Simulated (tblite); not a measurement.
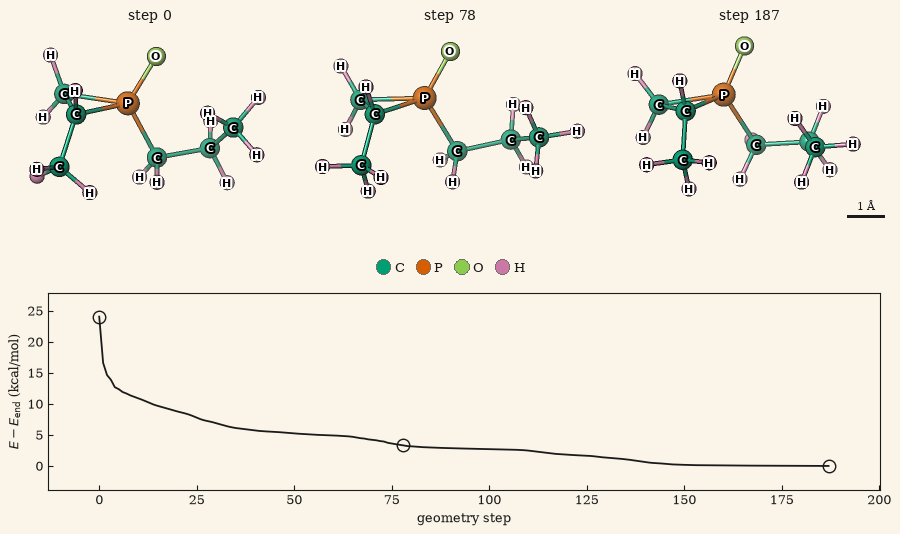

Frames of a relaxation of C₆H₁₃OP, marked on the history of the run. A ball-and-stick model, seen at a tilt.

All numbers below come from GFN2-xTB geometry optimisation, gas phase in tblite. 

### Describe the path.

The atom that moves furthest after the best rigid fit is an H atom (1.70 Å). Largest moves by element: H 1.70 Å, C 0.83 Å, O 0.80 Å, P 0.47 Å. Near-neighbour distances that change, for instance: C–P 1.771 → 1.836 Å, C–C 1.506 → 1.565 Å, C–H 1.137 → 1.082 Å, O–P 1.521 → 1.469 Å. Bond angles that change, for instance: P–C–C 117.0° → 126.8°, C–P–C 121.4° → 112.3°, P–C–H 115.5° → 106.7°. Among other motions, torsion angles change about C–P by about 55°, C–C by about 50°, C–C by about 40°. After 187 geometry steps the energy has fallen by 24.1 kcal/mol. The run took 1.5 s on 1 thread of Arm Neoverse V1 (shared host). From step 0 to 78: an H atom moves most (1.27 Å), energy −20.8 kcal/mol. From step 78 to 187: an H atom moves most (1.07 Å), energy −3.30 kcal/mol.

```
step  E − E(0), kcal/mol
   0                0.00
   1               -7.45
   2               -9.41
   3              -10.18
   4              -11.37
   5              -11.69
   6              -12.15
   7              -12.39
   8              -12.70
   9              -12.93
  10              -13.16
  19              -15.10
  29              -17.00
  38              -18.17
  47              -18.65
  57              -19.07
  66              -19.48
  75              -20.44
  85              -21.07
  94              -21.26
 103              -21.38
 112              -21.74
 122              -22.32
 131              -22.76
 140              -23.43
 150              -23.88
 159              -23.97
 168              -24.01
 178              -24.03
 187              -24.06
```
